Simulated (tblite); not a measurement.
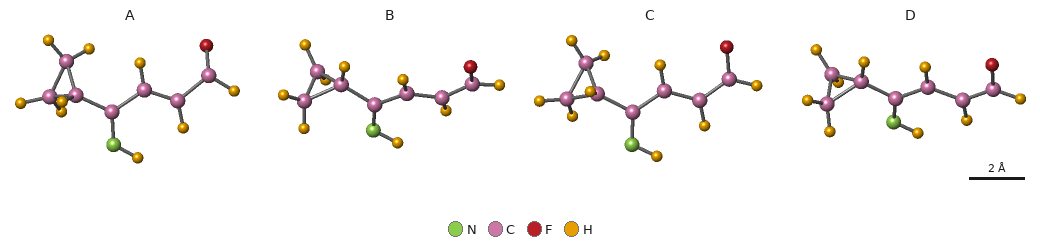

4 geometries from one relaxation of C7H9FN (multiplicity 2), in shuffled order. The picture is a ball-and-stick view, seen face on.

All numbers below come from GFN2-xTB geometry optimisation, gas phase in tblite 0.8.0. 

### Put them in the order of the run, from the start to the converged end.

A, C, B, D. They are steps 0, 78, 120, 198, at +169.3 kJ/mol, +11.0 kJ/mol, +4.82 kJ/mol relative to the last. The atom that moves furthest after the best rigid fit is the F atom (2.18 Å). Largest moves by element: F 2.18 Å, H 1.96 Å, N 1.29 Å, C 0.93 Å. Among the contacts that change: C–C 1.506 → 1.358 Å, C–C 1.311 → 1.395 Å, C–H 1.128 → 1.080 Å, C–F 1.384 → 1.338 Å. Bond angles that change, for instance: C–C–H 105.9° → 125.7°, C–C–F 108.5° → 121.8°, C–N–H 123.6° → 114.9°. Groups turn about C–C by about 90°. Over 198 geometry steps the energy falls by 169.3 kJ/mol. The run took 4.4 s on 1 thread of Intel(R) Xeon(R) Processor @ 2.50GHz, with other jobs on the host.
